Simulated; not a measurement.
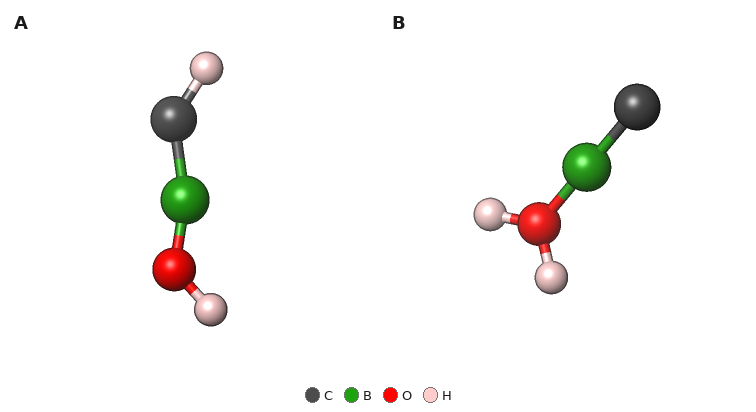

2 stationary structures of one formula. The species has charge +1 and is a spin singlet. Geometries: PBE0-D4/def2-TZVP. Electronic energies: PBE0-D4/def2-TZVPP, without zero-point energy. No frequency run is at hand to confirm each as a minimum.

> Rank them by energy, lowest first.

A is lowest; B lies 83.4 kcal/mol above it.

Of two timed runs behind this (PBE0-D4/def2-TZVPP; inputs of 5 atoms), the shorter took 1.2 s of wall time and the longer 1.7 s, on 2 threads of Arm Neoverse V1. The hosts were shared, so the times are rough. The program was a development build.
